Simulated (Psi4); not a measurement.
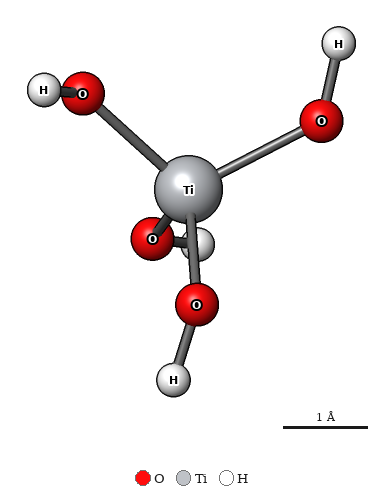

Fig. 1: The structure as given in the input (ball-and-stick view, seen at an oblique angle). Sticks mark near contacts. Bond lengths as drawn: H–O 0.96 Å and O–Ti 1.80 Å.

## Single-point calculation of TiH$_{4}$O$_{4}$ (charge +1)

- system: TiH$_{4}$O$_{4}$, charge +1, multiplicity 2
- method: MP2/def2-SVP, UHF (Psi4 1.11)

The geometry is that of the parent species in another charge or spin state. The geometry comes from this level: PBE0-D4/def2-TZVP.

## Input (job.in)
```
memory 1600 MB

molecule molecule1 {
  1 2
  O
  Ti 1 r2
  O 2 r3 1 a3
  O 2 r4 1 a4 3 d4
  O 2 r5 1 a5 3 d5
  H 1 r6 2 a6 5 d6
  H 3 r7 2 a7 5 d7
  H 4 r8 2 a8 5 d8
  H 5 r9 2 a9 1 d9

  r2 = 1.801112
  r3 = 1.801132
  a3 = 108.51658
  r4 = 1.80113
  a4 = 109.94322
  d4 = -120.28766
  r5 = 1.801072
  a5 = 109.95917
  d5 = 120.28951
  r6 = 0.957898
  a6 = 129.53955
  d6 = -107.41344
  r7 = 0.9579
  a7 = 129.52252
  d7 = 12.02865
  r8 = 0.957948
  a8 = 129.54218
  d8 = -132.29936
  r9 = 0.957931
  a9 = 129.57975
  d9 = -11.98708
  symmetry c1
}

set basis def2-SVP
set reference uhf
set puream true
set e_convergence 1e-09
set d_convergence 1e-08
set scf_type pk
set num_frozen_docc 9
set mp2_type conv
set maxiter 100

e = energy('mp2')
```

Run as:
```bash
psi4 -i job.in -o job.out -n 1
```

## What the program printed
```
Psi4 1.11 release

   => Loading Basis Set <=

    Name: DEF2-SVP
    Role: ORBITAL
    Keyword: BASIS

         ---------------------------------------------------------
                                   SCF
                              UHF Reference
                        1 Threads,   1525 MiB Core
         ---------------------------------------------------------

  ==> Geometry <==

    Molecular point group: c1
    Full point group: C1

    Geometry (in Angstrom), charge = 1, multiplicity = 2:

       Center              X                  Y                   Z               Mass
    ------------   -----------------  -----------------  -----------------  -----------------
         O            0.000032827286     0.000012859817    -1.801123491747    15.994914619570
         TI           0.000032827286     0.000012859817    -0.000011491747    47.947941980000
         O            0.000032827286    -1.707877770079     0.571990324454    15.994914619570
         O           -1.461981850814     0.853922910655     0.614333674263    15.994914619570
         O            1.461825127338     0.853856329164     0.614785182404    15.994914619570
         H           -0.546370747640     0.497150434718    -2.410931611842     1.007825032230
         H            0.546314984291    -2.127901130724     1.237368856908     1.007825032230
         H           -2.247472958153     0.496358694940     1.030045019591     1.007825032230
         H            2.247412271252     1.135139838853     0.144291582814     1.007825032230

  Running in c1 symmetry.

  Rotational constants: A =      0.10945  B =      0.10943  C =      0.10649 [cm^-1]
  Rotational constants: A =   3281.16610  B =   3280.70574  C =   3192.59231 [MHz]
  Nuclear repulsion =  327.335103363792427

  Charge       = 1
  Multiplicity = 2
  Electrons    = 57
  Nalpha       = 29
  Nbeta        = 28

  ==> Algorithm <==

  SCF Algorithm Type is PK.
  DIIS enabled.
  MOM disabled.
  Fractional occupation disabled.
  Guess Type is SAD.
  Energy threshold   = 1.00e-09
  Density threshold  = 1.00e-08
  Integral threshold = 1.00e-12

  ==> Primary Basis <==

  Basis Set: DEF2-SVP
    Blend: DEF2-SVP
    Number of shells: 47
    Number of basis functions: 107
    Number of Cartesian functions: 116
    Spherical Harmonics?: true
    Max angular momentum: 3

  ==> Integral Setup <==

  Using in-core PK algorithm.
   Calculation information:
      Number of atoms:                   9
      Number of AO shells:              47
      Number of primitives:             97
      Number of atomic orbitals:       116
      Number of basis functions:       107

      Integral cutoff                 1.00e-12
      Number of threads:                 1

  Performing in-core PK
  Using 33391062 doubles for integral storage.
  We computed 550238 shell quartets total.
  Whereas there are 636756 unique shell quartets.

  ==> DiskJK: Disk-Based J/K Matrices <==

    J tasked:                  Yes
    K tasked:                  Yes
    wK tasked:                  No
    Memory [MiB]:             1144
    Schwarz Cutoff:          1E-12

  Minimum eigenvalue in the overlap matrix is 2.2242993412E-02.
  Reciprocal condition number of the overlap matrix is 5.2991790666E-03.
    Using symmetric orthogonalization.

  ==> Pre-Iterations <==

  SCF Guess: Superposition of Atomic Densities via on-the-fly atomic UHF (no occupation information).

   -------------------------
    Irrep   Nso     Nmo
   -------------------------
     A        107     107
   -------------------------
    Total     107     107
   -------------------------

  ==> Iterations <==

                        Total Energy        Delta E     RMS |[F,P]|

   @UHF iter SAD: -1147.55715155607186   -1.14756e+03   0.00000e+00
   @UHF iter   1: -1149.18713275397840   -1.62998e+00   8.63028e-03 ADIIS/DIIS
   @UHF iter   2: -1149.02744703912617    1.59686e-01   1.15163e-02 ADIIS/DIIS
   @UHF iter   3: -1149.61057192616613   -5.83125e-01   1.14068e-03 ADIIS/DIIS
   @UHF iter   4: -1149.62418847066897   -1.36165e-02   5.20543e-04 ADIIS/DIIS
   @UHF iter   5: -1149.63086691198578   -6.67844e-03   3.51649e-04 ADIIS/DIIS
   @UHF iter   6: -1149.63516626425417   -4.29935e-03   2.07512e-04 ADIIS/DIIS
   @UHF iter   7: -1149.63731015051803   -2.14389e-03   1.28631e-04 ADIIS/DIIS
   @UHF iter   8: -1149.63809306567327   -7.82915e-04   6.22618e-05 DIIS
   @UHF iter   9: -1149.63826777507256   -1.74709e-04   4.08060e-05 DIIS
[... 21 lines of further cycles ...]
   @UHF iter  31: -1149.63836348962923   -1.32919e-07   5.96432e-07 DIIS
   @UHF iter  32: -1149.63836357750915   -8.78799e-08   3.61231e-07 DIIS
   @UHF iter  33: -1149.63836359430229   -1.67931e-08   1.97702e-07 DIIS
   @UHF iter  34: -1149.63836359959555   -5.29326e-09   1.04427e-07 DIIS
   @UHF iter  35: -1149.63836360055871   -9.63155e-10   5.49348e-08 DIIS
   @UHF iter  36: -1149.63836360074129   -1.82581e-10   3.96722e-08 DIIS
   @UHF iter  37: -1149.63836360087612   -1.34833e-10   2.75073e-08 DIIS
   @UHF iter  38: -1149.63836360096388   -8.77662e-11   2.03915e-08 DIIS
   @UHF iter  39: -1149.63836360099936   -3.54703e-11   1.27904e-08 DIIS
   @UHF iter  40: -1149.63836360101186   -1.25056e-11   8.39571e-09 DIIS
  Energy and wave function converged.

  ==> Post-Iterations <==

   @Spin Contamination Metric:   2.678775008E-01
   @S^2 Expected:                7.500000000E-01
   @S^2 Observed:                1.017877501E+00
   @S   Expected:                5.000000000E-01
   @S   Observed:                5.000000000E-01

    Orbital Energies [Eh]
    ---------------------

    Alpha Occupied:

       1A   -183.705373     2A    -21.875819     3A    -20.960677
       4A    -20.855163     5A    -20.731894     6A    -20.731141
       7A    -18.252612     8A    -18.248498     9A    -18.246859
      10A     -3.236139    11A     -2.163486    12A     -2.159609
      13A     -2.153032    14A     -1.701701    15A     -1.586881
      16A     -1.460830    17A     -1.453453    18A     -1.051783
      19A     -0.993723    20A     -0.955166    21A     -0.915628
      22A     -0.859818    23A     -0.853832    24A     -0.849922
      25A     -0.806639    26A     -0.720716    27A     -0.696580
      28A     -0.689087    29A     -0.667018

    Alpha Virtual:

      30A     -0.101985    31A     -0.085968    32A     -0.078192
      33A     -0.064463    34A     -0.056228    35A     -0.045762
      36A     -0.009644    37A      0.039491    38A      0.054199
      39A      0.091642    40A      0.125248    41A      0.192560
      42A      0.204391    43A      0.216159    44A      0.527998
      45A      0.574456    46A      0.597278    47A      0.635799
      48A      0.645317    49A      0.703681    50A      0.755061
      51A      0.763774    52A      0.804776    53A      0.900490
      54A      0.936887    55A      0.974070    56A      1.029777
      57A      1.050094    58A      1.074656    59A      1.088376
      60A      1.093124    61A      1.128518    62A      1.155102
      63A      1.200202    64A      1.227365    65A      1.302388
      66A      1.330859    67A      1.350128    68A      1.394270
      69A      1.419790    70A      1.431980    71A      1.475504
      72A      1.513927    73A      1.535027    74A      1.590697
      75A      1.598447    76A      1.640748    77A      1.662791
      78A      1.696377    79A      1.706405    80A      1.773130
      81A      1.784104    82A      1.789083    83A      1.856338
      84A      2.257464    85A      2.349701    86A      2.419273
      87A      2.447716    88A      2.672019    89A      2.715057
      90A      2.807800    91A      2.819448    92A      2.894318
      93A      2.935205    94A      2.974297    95A      2.986449
      96A      2.988484    97A      3.064976    98A      3.106856
      99A      3.140918   100A      3.215021   101A      3.229202
     102A      3.283820   103A      3.304175   104A      3.761477
     105A      3.858225   106A      3.945940   107A      3.970613

    Beta Occupied:

       1A   -183.705401     2A    -21.881739     3A    -20.920455
       4A    -20.827155     5A    -20.730305     6A    -20.729629
       7A    -18.255760     8A    -18.254923     9A    -18.254736
      10A     -3.260304    11A     -2.200285    12A     -2.188614
      13A     -2.173608    14A     -1.562274    15A     -1.498613
      16A     -1.456878    17A     -1.449617    18A     -1.014235
      19A     -0.932596    20A     -0.873469    21A     -0.855405
      22A     -0.849168    23A     -0.778338    24A     -0.718585
      25A     -0.691648    26A     -0.682425    27A     -0.662060
      28A     -0.634876

    Beta Virtual:

      29A     -0.288952    30A     -0.117647    31A     -0.100596
      32A     -0.092834    33A     -0.071948    34A     -0.060541
      35A     -0.054460    36A     -0.003218    37A      0.045009
      38A      0.055644    39A      0.093763    40A      0.127629
      41A      0.193056    42A      0.211699    43A      0.220194
      44A      0.529774    45A      0.577763    46A      0.596292
      47A      0.633715    48A      0.638940    49A      0.704674
      50A      0.760034    51A      0.765565    52A      0.811949
      53A      0.945113    54A      1.021568    55A      1.037641
      56A      1.050278    57A      1.073484    58A      1.076715
      59A      1.096660    60A      1.100999    61A      1.145572
      62A      1.163367    63A      1.200410    64A      1.237738
      65A      1.321612    66A      1.345636    67A      1.356560
      68A      1.399131    69A      1.429108    70A      1.436108
      71A      1.476186    72A      1.515111    73A      1.538701
      74A      1.589963    75A      1.608120    76A      1.643493
      77A      1.663721    78A      1.694617    79A      1.705033
      80A      1.774604    81A      1.779559    82A      1.787426
      83A      1.857053    84A      2.282835    85A      2.364311
      86A      2.422274    87A      2.449464    88A      2.759828
      89A      2.804023    90A      2.850729    91A      2.878037
      92A      2.927569    93A      2.943560    94A      2.981693
      95A      2.996122    96A      3.051604    97A      3.088787
      98A      3.139931    99A      3.168468   100A      3.220482
     101A      3.235085   102A      3.286945   103A      3.309394
     104A      3.790791   105A      3.878129   106A      3.947909
     107A      3.971724

    Final Occupation by Irrep:
              A
    DOCC [    28 ]
    SOCC [     1 ]
    NA   [    29 ]
    NB   [    28 ]

  @UHF Final Energy: -1149.63836360101186

   => Energetics <=

    Nuclear Repulsion Energy =            327.3351033637924274
    One-Electron Energy =               -2216.3207670480087472
    Two-Electron Energy =                 739.3473000832043454
    Total Energy =                      -1149.6383636010120881

  UHF NO Occupations:
  HONO-2 :   27  A 1.9984444
  HONO-1 :   28  A 1.8616264
  HONO-0 :   29  A 1.0000000
  LUNO+0 :   30  A 0.1383736
  LUNO+1 :   31  A 0.0015556
  LUNO+2 :   32  A 0.0009239
  LUNO+3 :   33  A 0.0006676

Computation Completed

Properties will be evaluated at   0.000000,   0.000000,   0.000000 [a0]

Properties computed using the SCF density matrix

 Multipole Moments:

 ------------------------------------------------------------------------------------
     Multipole            Electronic (a.u.)      Nuclear  (a.u.)        Total (a.u.)
 ------------------------------------------------------------------------------------

 L = 1.  Multiply by 2.5417464519 to convert [e a0] to [Debye]
 Dipole X            :          0.0433665           -0.0002321            0.0431345
 Dipole Y            :         -1.7654413            0.0006527           -1.7647886
 Dipole Z            :         -0.3366086            0.0007683           -0.3358404
 Magnitude           :                                                    1.7969775

 ------------------------------------------------------------------------------------

	total time  =         14 seconds =       0.23 minutes
 MINTS: Wrapper to libmints.

   Calculation information:
      Number of threads:                 1
      Number of atoms:                   9
      Number of AO shells:              47
      Number of SO shells:              47
      Number of primitives:             97
      Number of atomic orbitals:       116
      Number of basis functions:       107

      Number of irreps:                  1
      Integral cutoff                 1.00e-12
      Number of functions per irrep: [ 107 ]

 OEINTS: Overlap, kinetic, potential, dipole, and quadrupole integrals
         stored in file 35.

      Computing two-electron integrals...done
      Computed 13415002 non-zero two-electron integrals.
        Stored in file 33.

  Module OCC Options:
  ----------------------------------------------------------------------------
  ACTIVE                        => (empty)
  BASIS_RELATIVISTIC            => (empty)
  BENCH                         => (empty)
  CACHELEVEL                    => (empty)
  CCL_ENERGY                    => (empty)
  CC_MAXITER                    => (empty)
  CC_TYPE                       => (empty)
  CEPA_OS_SCALE                 => (empty)
  CEPA_SOS_SCALE                => (empty)
  CEPA_SS_SCALE                 => (empty)
  CEPA_TYPE                     => (empty)
  CI_TYPE                       => (empty)
  CUBEPROP_BASIS_FUNCTIONS      => (empty)
  CUBEPROP_FILEPATH             => (empty)
  CUBEPROP_ISOCONTOUR_THRESHOLD => (empty)
  CUBEPROP_ORBITALS             => (empty)
  CUBEPROP_TASKS                => (empty)
  CUBIC_BASIS_TOLERANCE         => (empty)
  CUBIC_BLOCK_MAX_POINTS        => (empty)
  CUBIC_GRID_OVERAGE            => (empty)
  CUBIC_GRID_SPACING            => (empty)
  CUTOFF                        => (empty)
  DDX                           => (empty)
  DEBUG                         => (empty)
  DERTYPE                       => (empty)
  DF_BASIS_CC                   => (empty)
  DIE_IF_NOT_CONVERGED          => (empty)
  DIIS_MAX_VECS                 => (empty)
  DIIS_MIN_VECS                 => (empty)
  DKH_ORDER                     => (empty)
  DOCC                          => (empty)
  DO_DIIS                       => (empty)
  DO_LEVEL_SHIFT                => (empty)
  DO_SCS                        => (empty)
  DO_SOS                        => (empty)
  E3_SCALE                      => (empty)
  EA_POLES                      => (empty)
  EKT_EA                        => (empty)
  EKT_IP                        => (empty)
  EP_EA_POLES                   => (empty)
  EP_IP_POLES                   => (empty)
  EP_MAXITER                    => (empty)
  EXTERNAL_POTENTIAL_SYMMETRY   => (empty)
  E_CONVERGENCE                 => 1e-09           !
  FREEZE_CORE                   => (empty)
  FREEZE_CORE_POLICY            => (empty)
  FROZEN_DOCC                   => (empty)
  FROZEN_UOCC                   => (empty)
  INTEGRAL_PACKAGE              => (empty)
  IP_POLES                      => (empty)
  LEVEL_SHIFT                   => (empty)
  LITERAL_CFOUR                 => (empty)
  LS_THC_BASIS_TOLERANCE        => (empty)
  LS_THC_DF                     => (empty)
  LS_THC_PRUNING_SCHEME         => (empty)
  LS_THC_RADIAL_POINTS          => (empty)
  LS_THC_SPHERICAL_POINTS       => (empty)
  LS_THC_S_EPSILON              => (empty)
  LS_THC_WEIGHTS_TOLERANCE      => (empty)
  MAT_NUM_COLUMN_PRINT          => (empty)
  MAX_MOGRAD_CONVERGENCE        => (empty)
  MAX_RADIAL_MOMENT             => (empty)
  MBIS_D_CONVERGENCE            => (empty)
  MBIS_MAXITER                  => (empty)
  MBIS_PRUNING_SCHEME           => (empty)
  MBIS_RADIAL_POINTS            => (empty)
  MBIS_SPHERICAL_POINTS         => (empty)
  MOGRAD_DAMPING                => (empty)
  MOLDEN_WITH_VIRTUAL           => (empty)
  MO_MAXITER                    => (empty)
  MO_READ                       => (empty)
  MO_STEP_MAX                   => (empty)
  MO_WRITE                      => (empty)
  MP2_OS_SCALE                  => (empty)
  MP2_SOS_SCALE                 => (empty)
  MP2_SOS_SCALE2                => (empty)
  MP2_SS_SCALE                  => (empty)
  MP2_TYPE                      => CONV            !
  MP_TYPE                       => (empty)
  NAT_ORBS                      => (empty)
  NUM_FROZEN_DOCC               => 9               !
  NUM_FROZEN_UOCC               => (empty)
  NUM_GPUS                      => (empty)
  OCC_ORBS_PRINT                => (empty)
  OEPROP                        => (empty)
  OPT_METHOD                    => (empty)
  ORBITAL_OPTIMIZER_PACKAGE     => (empty)
  ORB_OPT                       => FALSE           !
  ORB_RESP_SOLVER               => (empty)
  ORTH_TYPE                     => (empty)
  OS_SCALE                      => (empty)
  PARENT_SYMMETRY               => (empty)
  PCG_BETA_TYPE                 => (empty)
  PCG_CONVERGENCE               => (empty)
  PCG_MAXITER                   => (empty)
  PCM                           => (empty)
  PE                            => (empty)
  PRINT                         => (empty)
  PRINT_NOONS                   => (empty)
  PROPERTIES                    => (empty)
  PROPERTIES_ORIGIN             => (empty)
  PUREAM                        => TRUE            !
  QC_MODULE                     => (empty)
  RAS1                          => (empty)
  RAS2                          => (empty)
  RAS3                          => (empty)
  RAS4                          => (empty)
  RELATIVISTIC                  => (empty)
  RELAXED                       => (empty)
  REMP_A                        => (empty)
  RESTRICTED_DOCC               => (empty)
  RESTRICTED_UOCC               => (empty)
  RMS_MOGRAD_CONVERGENCE        => (empty)
  R_CONVERGENCE                 => (empty)
  SCF_TYPE                      => PK              !
  SCREENING                     => (empty)
  SCS_TYPE                      => (empty)
  SOCC                          => (empty)
  SOS_TYPE                      => (empty)
  SPIN_SCALE_TYPE               => NONE            !
  SS_SCALE                      => (empty)
  SYMMETRIZE                    => (empty)
  TPDM_ABCD_TYPE                => (empty)
  WFN                           => (empty)
  WFN_TYPE                      => OMP2            !
  WRITER_FILE_LABEL             => (empty)
  ZORA_BASIS_TOLERANCE          => (empty)
  ZORA_NR_DEBUG                 => (empty)
  ZORA_PRUNING_SCHEME           => (empty)
  ZORA_RADIAL_POINTS            => (empty)
  ZORA_SPHERICAL_POINTS         => (empty)

 ==============================================================================
 ==============================================================================
 ==============================================================================

                             MP2

 ==============================================================================
 ==============================================================================
 ==============================================================================

	MO spaces per irreps...

	IRREP   FC   AOCC  BOCC  AVIR    BVIR  FV
	==========================================
	   A     9    20    19    78     79     0
	==========================================

	Computing MP2 energy using SCF MOs (Canonical MP2)...
	==============================================================================
	Nuclear Repulsion Energy (a.u.)    :   327.33510336379243
	SCF Energy (a.u.)                  : -1149.63836360101186
	REF Energy (a.u.)                  : -1149.63836360101186
	Alpha-Alpha Contribution (a.u.)    :    -0.14481367679266
	Alpha-Beta Contribution (a.u.)     :    -0.73328752217021
	Beta-Beta Contribution (a.u.)      :    -0.15033120800548
	Scaled_SS Correlation Energy (a.u.):    -0.09838162826605
	Scaled_OS Correlation Energy (a.u.):    -0.87994502660426
	SCS-MP2 Total Energy (a.u.)        : -1150.61669025588208
	SOS-MP2 Total Energy (a.u.)        : -1150.51830862761608
	SCSN-MP2 Total Energy (a.u.)       : -1150.15781859825643
	SCS-MP2-VDW Total Energy (a.u.)    : -1150.72454407178884
	SOS-PI-MP2 Total Energy (a.u.)     : -1150.66496613205027
	MP2 Correlation Energy (a.u.)      :    -1.02843240696836
	MP2 Total Energy (a.u.)            : -1150.66679600798011
	==============================================================================

	total time  =         14 seconds =       0.23 minutes

    Psi4 run time: 0:00:35.67
```

## Key numbers

- outcome: converged
- total energy: −1150.666796 hartree
- SCF energy: −1149.638364 hartree
- MP2 energy: −1150.666796 hartree
- correlation energy: −1.028432 hartree
- basis functions: 107
- ⟨S²⟩: 1.018
- hardware: 1 thread of Intel Xeon @ 2.50GHz (Skylake/Cascade Lake), 189 GiB of memory available, shared host
- wall time: 40 s
- peak memory: 0.74 GiB

The record of the run, not the program, notes: spin contaminated. ⟨S²⟩ is 1.02 against 0.75 for a pure state: the solution is spin-contaminated.
